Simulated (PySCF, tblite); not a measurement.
# C₇H₁₀SSi: geometry, infrared bands and NMR shifts

Wanted: the infrared bands and NMR shifts of C₇H₁₀SSi (`C#CC(=C)[Si]1(SC)CC1`), by calculation.

Computed with tblite 0.8.0 and PySCF 2.14.0, with density-fitted response routines of our own, on a single molecule in the gas phase. Atoms count from 0, in the outputs and in this text.

### Step 1. The molecule as given

19 atoms, charge 0, multiplicity 1; geometry from: force field or distance geometry start.

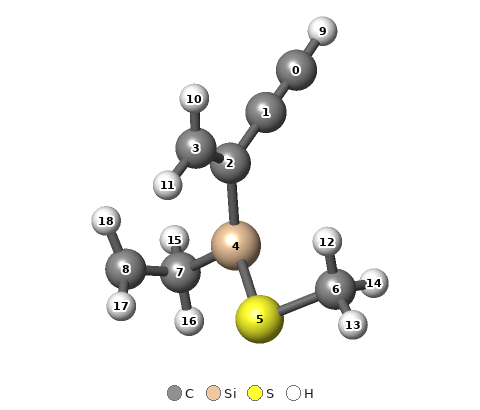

As it starts; carbon grey, silicon light orange, sulfur yellow, hydrogen white, atoms numbered.

### Step 2. Optimising the geometry with GFN2-xTB

The job: settings as JSON, then the geometry in Å.

```
{"job": {"kind": "relax", "xc": "GFN2-xTB", "basis": "xTB"}, "charge": 0, "multiplicity": 1}
C     -1.132000     3.230300     0.270200
C     -0.976200     2.053100     0.362900
C     -0.772300     0.639300     0.510600
C     -1.368400    -0.014300     1.507000
Si     0.312000    -0.116400    -0.776100
S      1.812200    -1.365200     0.115500
C      2.655000    -0.250200     1.265000
C     -0.323700    -0.738200    -2.291700
C     -1.082900    -1.766000    -1.563700
H     -1.304700     4.282200     0.191900
H     -2.001100     0.485300     2.238200
H     -1.247200    -1.096700     1.652200
H      1.960900     0.099300     2.052500
H      3.475500    -0.793000     1.753700
H      3.073200     0.615200     0.742900
H     -0.937500    -0.043700    -2.867200
H      0.409900    -1.125600    -2.999200
H     -0.572800    -2.620700    -1.138900
H     -1.989900    -1.465600    -1.033100
```

Command:

```console
> OMP_NUM_THREADS=1 python probes_run.py task.json out
```

The driver reads the jobs from task.json and runs them one after another.

Standard output:

```text
step      E/eV     max force
  0    -676.13588    4.826
  1    -676.39344    4.152
  2    -676.46873    4.963
  3    -676.61763    1.085
  4    -676.67039    1.027
  5    -676.79441    1.558
  6    -676.86393    1.669
  7    -676.95900    1.920
  8    -677.11141    1.802
  9    -677.20640    1.575
 10    -677.24407    0.989
 11    -677.27822    0.568
 12    -677.29689    0.489
 13    -677.32623    0.503
 14    -677.34180    0.421
 15    -677.36304    0.343
 16    -677.38152    0.351
 17    -677.40113    0.428
 18    -677.41887    0.512
 19    -677.43684    0.403
 20    -677.44920    0.317
 21    -677.45821    0.307
 22    -677.46764    0.336
 23    -677.47767    0.399
 24    -677.48703    0.316
 25    -677.49511    0.226
 26    -677.50278    0.245
 27    -677.51240    0.298
 28    -677.52372    0.298
 29    -677.53281    0.211
 30    -677.53896    0.149
 31    -677.54410    0.170
 32    -677.54983    0.203
 33    -677.55613    0.198
 34    -677.56122    0.148
 35    -677.56448    0.132
 36    -677.56686    0.134
 37    -677.56950    0.121
 38    -677.57301    0.165
 39    -677.57698    0.181
 40    -677.58056    0.135
 41    -677.58367    0.136
 42    -677.58732    0.144
 43    -677.59219    0.192
 44    -677.59813    0.237
 45    -677.60414    0.225
 46    -677.60922    0.152
 47    -677.61374    0.141
 48    -677.61949    0.194
 49    -677.62660    0.221
 50    -677.63096    0.139
 51    -677.63298    0.087
 52    -677.63408    0.109
 53    -677.63500    0.105
 54    -677.63615    0.111
 55    -677.63773    0.161
 56    -677.63879    0.137
 57    -677.63990    0.073
 58    -677.64078    0.058
 59    -677.64148    0.078
 60    -677.64196    0.104
 61    -677.64238    0.087
 62    -677.64275    0.050
 63    -677.64308    0.046
 64    -677.64341    0.056
 65    -677.64375    0.067
 66    -677.64407    0.047
 67    -677.64436    0.040
 68    -677.64460    0.033
 69    -677.64479    0.036
 70    -677.64495    0.032
 71    -677.64508    0.028
 72    -677.64520    0.026
 73    -677.64529    0.024
 74    -677.64536    0.021
 75    -677.64545    0.021
 76    -677.64555    0.029
 77    -677.64567    0.030
 78    -677.64577    0.028
 79    -677.64587    0.024
 80    -677.64599    0.024
 81    -677.64614    0.028
 82    -677.64634    0.033
 83    -677.64660    0.041
 84    -677.64694    0.050
 85    -677.64738    0.049
 86    -677.64787    0.044
 87    -677.64826    0.040
 88    -677.64849    0.036
 89    -677.64862    0.029
 90    -677.64877    0.027
 91    -677.64895    0.033
 92    -677.64913    0.034
 93    -677.64926    0.028
 94    -677.64938    0.023
 95    -677.64952    0.025
 96    -677.64971    0.025
 97    -677.64991    0.027
 98    -677.65009    0.036
 99    -677.65027    0.040
100    -677.65046    0.042
101    -677.65070    0.041
102    -677.65098    0.038
103    -677.65123    0.033
104    -677.65142    0.025
105    -677.65152    0.025
106    -677.65158    0.017
107    -677.65165    0.021
108    -677.65179    0.030
109    -677.65196    0.032
110    -677.65218    0.040
111    -677.65236    0.036
112    -677.65253    0.030
113    -677.65275    0.033
114    -677.65313    0.042
115    -677.65348    0.044
116    -677.65378    0.042
117    -677.65405    0.047
118    -677.65445    0.045
119    -677.65502    0.048
120    -677.65574    0.070
121    -677.65626    0.056
122    -677.65669    0.049
123    -677.65701    0.043
124    -677.65753    0.043
125    -677.65791    0.042
126    -677.65826    0.043
127    -677.65857    0.045
128    -677.65897    0.049
129    -677.65935    0.065
130    -677.65988    0.055
131    -677.66052    0.057
132    -677.66181    0.069
133    -677.66267    0.079
134    -677.66394    0.106
135    -677.66526    0.113
136    -677.66667    0.072
137    -677.66802    0.096
138    -677.66878    0.124
139    -677.66981    0.095
140    -677.67111    0.136
141    -677.67191    0.174
142    -677.67301    0.096
143    -677.67420    0.189
144    -677.67515    0.124
145    -677.67594    0.099
146    -677.67662    0.083
147    -677.67719    0.091
148    -677.67780    0.095
149    -677.67872    0.097
150    -677.67984    0.092
151    -677.68131    0.182
152    -677.68261    0.088
153    -677.68328    0.166
154    -677.68550    0.150
155    -677.68714    0.093
156    -677.68906    0.104
157    -677.69007    0.106
158    -677.69162    0.091
159    -677.69322    0.144
160    -677.69542    0.165
161    -677.69789    0.171
162    -677.69972    0.323
163    -677.70136    0.173
164    -677.70097    0.633
165    -677.70479    0.151
166    -677.70599    0.145
167    -677.70708    0.264
168    -677.70790    0.173
169    -677.70860    0.088
170    -677.70927    0.057
171    -677.71012    0.071
172    -677.71050    0.090
173    -677.71091    0.095
174    -677.71116    0.123
175    -677.71186    0.109
176    -677.71242    0.057
177    -677.71337    0.087
178    -677.71423    0.082
179    -677.71502    0.045
180    -677.71550    0.066
181    -677.71569    0.088
182    -677.71581    0.045
183    -677.71590    0.031
184    -677.71595    0.029
185    -677.71600    0.021
186    -677.71607    0.017
187    -677.71614    0.018
188    -677.71620    0.020
189    -677.71626    0.024
190    -677.71634    0.027
191    -677.71645    0.027
192    -677.71657    0.026
193    -677.71670    0.032
194    -677.71680    0.030
195    -677.71689    0.028
196    -677.71701    0.024
197    -677.71718    0.031
198    -677.71742    0.042
199    -677.71773    0.038
200    -677.71808    0.066
201    -677.71828    0.091
202    -677.71872    0.041
203    -677.71898    0.051
204    -677.71926    0.029
205    -677.71934    0.025
206    -677.71947    0.024
207    -677.71954    0.022
208    -677.71962    0.018
209    -677.71969    0.026
210    -677.71973    0.019
211    -677.71975    0.023
212    -677.71979    0.020
213    -677.71984    0.014
214    -677.71988    0.014
215    -677.71990    0.013
216    -677.71992    0.015
217    -677.71993    0.015
218    -677.71994    0.013
219    -677.71995    0.009
```

Step by step: (not every step is listed)

| step | energy from step 0 (eV) | largest force (eV/Å) |
| --- | --- | --- |
| 0 | 0.0000 | 4.8258 |
| 1 | -0.2576 | 4.1522 |
| 2 | -0.3329 | 4.9634 |
| 3 | -0.4817 | 1.0849 |
| 4 | -0.5345 | 1.0271 |
| 5 | -0.6585 | 1.5582 |
| 6 | -0.7280 | 1.6688 |
| 7 | -0.8231 | 1.9199 |
| 8 | -0.9755 | 1.8024 |
| 28 | -1.3878 | 0.2982 |
| 48 | -1.4836 | 0.1944 |
| 68 | -1.5087 | 0.0328 |
| 88 | -1.5126 | 0.0357 |
| 108 | -1.5159 | 0.0295 |
| 128 | -1.5231 | 0.0491 |
| 148 | -1.5419 | 0.0952 |
| 168 | -1.5720 | 0.1732 |
| 188 | -1.5803 | 0.0196 |
| 208 | -1.5837 | 0.0185 |
| 214 | -1.5840 | 0.0145 |
| 215 | -1.5840 | 0.0127 |
| 216 | -1.5840 | 0.0149 |
| 217 | -1.5840 | 0.0147 |
| 218 | -1.5841 | 0.0126 |
| 219 | -1.5841 | 0.0088 |

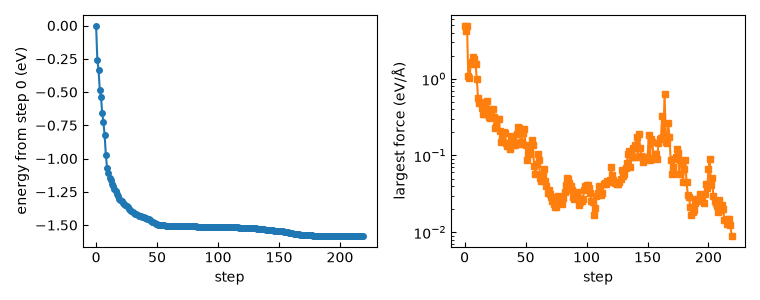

Energy and largest force along the relaxation.

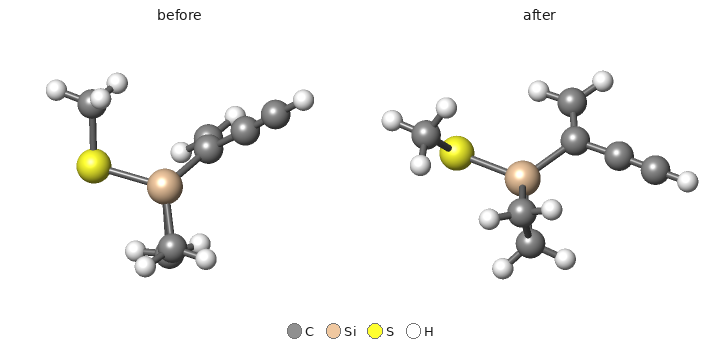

Before and after, at one scale.

Distances of close pairs at the start and the end, largest changes first:

| bond | before (Å) | after (Å) | change (Å) |
| --- | --- | --- | --- |
| Si4–C8 | 2.299 | 1.886 | -0.413 |
| Si4–C7 | 1.757 | 1.887 | +0.129 |
| C7–C8 | 1.471 | 1.539 | +0.069 |
| C2–Si4 | 1.845 | 1.881 | +0.036 |
| C1–C2 | 1.436 | 1.411 | -0.025 |
| C3–H11 | 1.099 | 1.077 | -0.022 |
| C6–H12 | 1.106 | 1.085 | -0.022 |
| C0–H9 | 1.069 | 1.049 | -0.020 |

The end geometry stands in the next job.

### Step 3. Vibrational analysis with GFN2-xTB

The job: settings as JSON, then the geometry in Å.

```
{"job": {"kind": "ir", "xc": "GFN2-xTB", "basis": "xTB"}, "charge": 0, "multiplicity": 1}
C     -2.670856     2.290007    -0.404091
C     -1.985950     1.562745     0.262368
C     -1.161871     0.688765     1.002843
C     -1.148307     0.701090     2.337770
Si    -0.108291    -0.491283    -0.014704
S      1.149749    -1.779343     1.164510
C      2.803109    -1.134199     0.744412
C      0.451308     0.007835    -1.745924
C     -0.676592    -1.039276    -1.727625
H     -3.277696     2.935077    -0.966371
H     -1.765275     1.378369     2.906474
H     -0.520106     0.026950     2.895110
H      2.871535    -0.086769     1.018218
H      3.512741    -1.718161     1.321266
H      2.988372    -1.266764    -0.316125
H      0.178889     0.980051    -2.128908
H      1.397943    -0.326925    -2.146171
H     -0.417344    -2.016880    -2.107449
H     -1.631162    -0.702037    -2.103065
```

Standard output:

```text
mode    cm-1     km/mol
  1     -31.4      4.12
  2      32.4      0.33
  3      74.7      0.71
  4     101.9      2.10
  5     118.7      4.65
  6     131.6      4.91
  7     146.7      2.37
  8     154.8      4.32
  9     208.7      0.47
 10     240.1      8.58
 11     291.2      2.39
 12     384.1      1.90
 13     447.9     20.55
 14     480.4     30.76
 15     607.5     35.03
 16     618.3      4.42
 17     674.9     11.45
 18     676.3      4.53
 19     691.0     30.81
 20     719.0      5.53
 21     727.8     12.49
 22     752.0     96.72
 23     768.0     26.90
 24     862.3     60.91
 25     895.6     21.36
 26     934.3     25.48
 27     942.5      0.13
 28     957.2      3.78
 29    1024.5     33.99
 30    1053.1      1.67
 31    1077.3     32.86
 32    1155.9      0.01
 33    1180.4      3.93
 34    1318.4      2.65
 35    1400.0      1.84
 36    1423.8      0.79
 37    1443.6      0.18
 38    1450.4      5.91
 39    1457.4      6.59
 40    1622.5      0.54
 41    2247.2      5.06
 42    3038.1      2.63
 43    3044.8      8.04
 44    3057.4      7.24
 45    3058.7     14.98
 46    3067.7     13.70
 47    3074.4      6.62
 48    3090.6     27.84
 49    3091.1     42.05
 50    3122.6     28.36
 51    3393.7      4.20
```

Which atoms move in the most intense modes:

| cm⁻¹ | km/mol | atoms |
| --- | --- | --- |
| 480 | 30.8 | C1 25 %, Si4 22 %, S5 21 % |
| 608 | 35.0 | H9 30 %, Si4 23 % |
| 691 | 30.8 | C8 30 %, C7 30 %, Si4 16 % |
| 752 | 96.7 | Si4 21 %, H15 15 %, H18 15 %, H16 13 % |
| 862 | 60.9 | H17 25 %, H16 25 %, H15 22 %, H18 22 % |
| 1024 | 34.0 | H15 21 %, H18 21 %, H16 18 %, H17 18 % |
| 1077 | 32.9 | C8 32 %, C7 31 % |
| 3091 | 42.0 | H18 34 %, H15 25 %, H17 15 % |

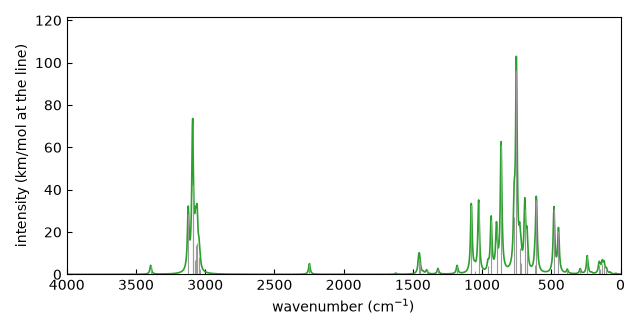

The infrared spectrum from these modes, unscaled. Lines are broadened to a width of 14 cm⁻¹ (Lorentzian).

### Step 4. Shielding tensors: PBE0/pcSseg-1

Same as in step 3 but for these lines:

```diff
@@ -1,2 +1,2 @@
-{"job": {"kind": "ir", "xc": "GFN2-xTB", "basis": "xTB"}, "charge": 0, "multiplicity": 1}
+{"job": {"kind": "nmr", "xc": "PBE0", "basis": "pcSseg-1"}, "charge": 0, "multiplicity": 1}
 C     -2.670856     2.290007    -0.404091
```

With the program's defaults for keys left out, this is: GIAO PBE0/pcSseg-1 NMR shielding, non-relativistic, gas phase.

Standard output:

```text
coarse grid: 17056 points
cycle   1  E = -959.5650244764  dE =  1.117e+00  |g| = 5.112e-01  |ddm| = 4.268e+00
cycle   2  E = -959.5372720954  dE =  2.775e-02  |g| = 6.010e-01  |ddm| = 1.221e+00
cycle   3  E = -959.6324370374  dE = -9.516e-02  |g| = 1.188e-01  |ddm| = 7.858e-01
cycle   4  E = -959.6362626179  dE = -3.826e-03  |g| = 4.341e-02  |ddm| = 1.989e-01
cycle   5  E = -959.6366087648  dE = -3.461e-04  |g| = 2.560e-02  |ddm| = 4.911e-02
cycle   6  E = -959.6367687542  dE = -1.600e-04  |g| = 4.714e-03  |ddm| = 2.318e-02
cycle   7  E = -959.6367732361  dE = -4.482e-06  |g| = 2.044e-03  |ddm| = 6.541e-03
final grid: 155848 points
cycle   8  E = -959.6943528107  dE = -3.857e-05  |g| = 1.019e-02  |ddm| = 5.708e-02
cycle   9  E = -959.6943323940  dE =  2.042e-05  |g| = 1.341e-02  |ddm| = 2.032e-02
cycle  10  E = -959.6943790040  dE = -4.661e-05  |g| = 1.465e-03  |ddm| = 1.302e-02
cycle  11  E = -959.6943795757  dE = -5.717e-07  |g| = 3.881e-04  |ddm| = 2.050e-03
cycle  12  E = -959.6943796073  dE = -3.161e-08  |g| = 1.792e-04  |ddm| = 5.403e-04
cycle  13  E = -959.6943796144  dE = -7.084e-09  |g| = 6.355e-05  |ddm| = 1.870e-04
cycle  14  E = -959.6943796153  dE = -9.150e-10  |g| = 2.141e-05  |ddm| = 7.211e-05
converged SCF energy = -959.6943796153

GIAO shielding tensors (ppm)
atom      isotropic    diamagn.    paramagn.     s11        s22        s33       span
  0 C       94.106     257.966    -163.861     38.946     49.599    193.772    154.825
  1 C      101.112     250.292    -149.179     -3.145      3.352    303.130    306.275
  2 C       54.735     265.703    -210.968    -46.517     51.001    159.720    206.236
  3 C       31.716     247.277    -215.560   -108.157     40.301    163.005    271.163
  4 Si     414.277     883.235    -468.958    294.082    303.888    644.861    350.779
  5 S      722.272    1059.650    -337.378    623.958    652.863    889.995    266.037
  6 C      170.260     250.988     -80.728    154.723    166.984    189.073     34.349
  7 C      183.389     257.618     -74.230    165.950    184.507    199.709     33.760
  8 C      178.762     258.324     -79.562    164.245    177.828    194.214     29.969
  9 H       28.775      33.936      -5.162     24.446     25.414     36.463     12.017
 10 H       24.630      28.036      -3.406     20.154     24.210     29.526      9.372
 11 H       24.802      30.425      -5.623     20.744     22.849     30.812     10.068
 12 H       29.518      31.173      -1.655     23.927     27.956     36.673     12.746
 13 H       29.772      28.539       1.233     23.578     26.510     39.229     15.652
 14 H       29.692      31.018      -1.326     23.281     29.043     36.752     13.470
 15 H       30.461      33.105      -2.644     25.197     27.484     38.701     13.504
 16 H       30.826      32.820      -1.994     26.241     27.628     38.608     12.367
 17 H       30.620      31.705      -1.085     25.493     27.495     38.871     13.378
 18 H       30.371      32.229      -1.858     24.989     27.473     38.649     13.660
```

It took 1.9 min on 1 thread of Intel Xeon at 2.50GHz, shared host; peak memory 0.98 GiB.

The references, computed at this level on geometries of the same kind, shield at (ppm): 1H TMS 31.72, 13C TMS 186.9, 29Si TMS 349.2, 33S CS2 504. Their shielding less the atom's gives the shift. The references are single molecules in the gas phase. Atoms listed in one row are averaged.

| atoms | environment | σ (ppm) | δ (ppm) | δ scaled to CDCl3 |
| --- | --- | --- | --- | --- |
| C3 | terminal =CH2 carbon | 31.7 | 155.2 | 149.6 |
| C2 | fully substituted alkene carbon | 54.7 | 132.2 | 127.1 |
| C0 | terminal alkyne carbon | 94.1 | 92.8 | 88.7 |
| C1 | alkyne carbon | 101.1 | 85.8 | 81.8 |
| C6 | methyl carbon bonded to S | 170.3 | 16.7 | 9.9 |
| C7, C8 | three-membered-ring carbon | 181.1 | 5.8 | 3.8 |
| H10 | hydrogen on a terminal =CH2 carbon | 24.63 | 7.09 | 6.79 |
| H11 | hydrogen on a terminal =CH2 carbon | 24.80 | 6.92 | 6.63 |
| H9 | hydrogen on a terminal alkyne carbon | 28.77 | 2.94 | 2.88 |
| H12, H13, H14 | hydrogen on a methyl carbon bonded to S | 29.66 | 2.06 | 2.04 |
| H15, H18 | hydrogen on a three-membered-ring carbon | 30.42 | 1.30 | 1.33 |
| H16, H17 | hydrogen on a three-membered-ring carbon | 30.72 | 0.99 | 1.04 |
| Si4 | silicon bonded to 3 C, S, in a 3-membered ring | 414.3 | -65.1 | – |
| S5 | sulfur bonded to C, Si | 722 | -219 | – |

The scaled column applies a straight-line fit of computed shieldings to shifts measured in CDCl3, with any fitted terms for Cl, Br or S neighbours (root-mean-square error 0.16 ppm for H, 1.9 ppm for C).

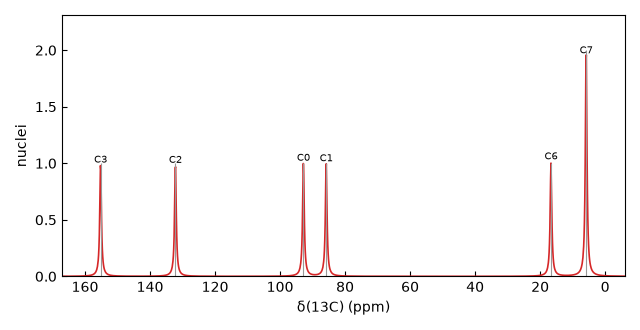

13C lines at the computed shifts, without couplings. Lines are broadened to a width of 0.60 ppm (Lorentzian).

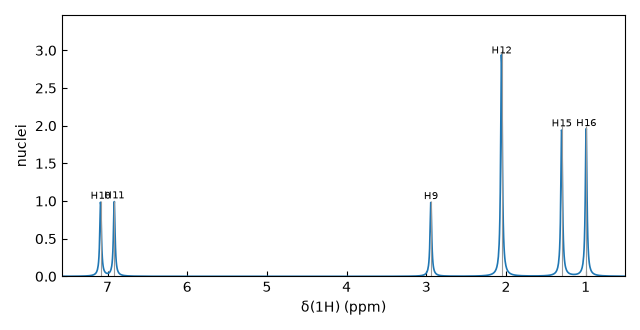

1H lines at the computed shifts, without couplings. Lines are broadened to a width of 0.02 ppm (Lorentzian).

Charges from the same density, by scheme (e):

| atoms | Mulliken | IAO | Hirshfeld | ESP fit |
| --- | --- | --- | --- | --- |
| C0 | -0.36 | -0.24 | -0.10 | -0.25 |
| C1 | 0.41 | -0.02 | -0.04 | -0.18 |
| C2 | -0.65 | -0.27 | -0.08 | 0.16 |
| C3 | -0.04 | -0.26 | -0.07 | -0.31 |
| Si4 | 0.87 | 0.84 | 0.32 | 0.22 |
| S5 | -0.30 | -0.16 | -0.08 | -0.19 |
| C6 | -0.39 | -0.49 | -0.11 | -0.43 |
| C7, C8 | -0.47 | -0.52 | -0.17 | -0.35 |

ESP fit charges:

C0 -0.25; C1 -0.18; C2 0.16; C3 -0.31; Si4 0.22; S5 -0.19; C6 -0.43; C7 -0.34; C8 -0.36; H9 0.25; H10 0.17; H11 0.14; H12 0.15; H13 0.21; H14 0.17; H15 0.14; H16 0.15; H17 0.15; H18 0.15

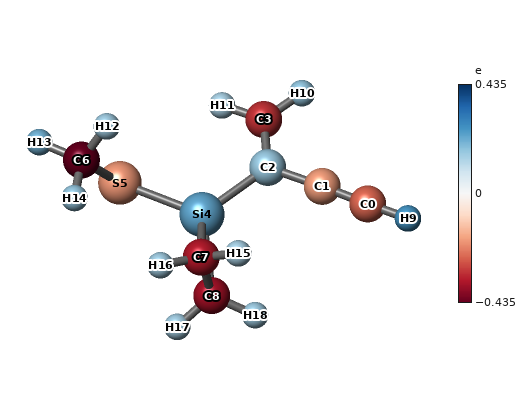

ESP fit charges, as colours on the atoms.

Mayer bond orders: C0–C1 2.36, C1–C2 1.07, C2–C3 1.92, C2–Si4 0.82, Si4–S5 1.03, S5–C6 0.99, Si4–C7 0.94, C7–C8 0.90, C8–Si4 0.94.

Ring of atoms Si4, C7, C8: NICS(0) -23.8, NICS(1) -6.6, NICS(1)zz -14.4 ppm.

In rings of three or four atoms NICS is ruled by the nearby σ bonds, so it says little on aromaticity.

### Step 5. Outcome

```
                                                               quantity                                    value
                              strongest single infrared mode (GFN2-xTB)                      752 cm⁻¹, 97 km/mol
                                           zero-point energy (GFN2-xTB)                            89.4 kcal/mol
13C shifts against TMS (PBE0/pcSseg-1, means over atoms taken as alike)  155.2, 132.2, 92.8, 85.8, 16.7, 5.8 ppm
 1H shifts against TMS (PBE0/pcSseg-1, means over atoms taken as alike)   7.09, 6.92, 2.94, 2.06, 1.30, 0.99 ppm
                                29Si shifts against TMS (PBE0/pcSseg-1)                                -65.1 ppm
                                 33S shifts against CS2 (PBE0/pcSseg-1)                                 -219 ppm
```

**Reading.** The optimisation took 219 steps and gained 1.584 eV; among the bonded pairs, Si4–C8 changed most, from 2.299 to 1.886 Å. The lowest mode is imaginary (31i cm⁻¹), so the xTB geometry is not a minimum. The strongest single mode, at 752 cm⁻¹, has its largest shares on Si4, H15, H18 and H16 (the list is cut at 4 atoms). Unscaled tight-binding wavenumbers are off by several per cent, some by more. Its intensities can rank the bands wrongly. C3 (terminal =CH2 carbon) lies farthest downfield among carbon, at 155.2 ppm; as expected for a trigonal carbon in a double bond. At PBE0/pcSseg-1: The largest span, 351 ppm, is at Si4, where the paramagnetic term is -469 ppm.
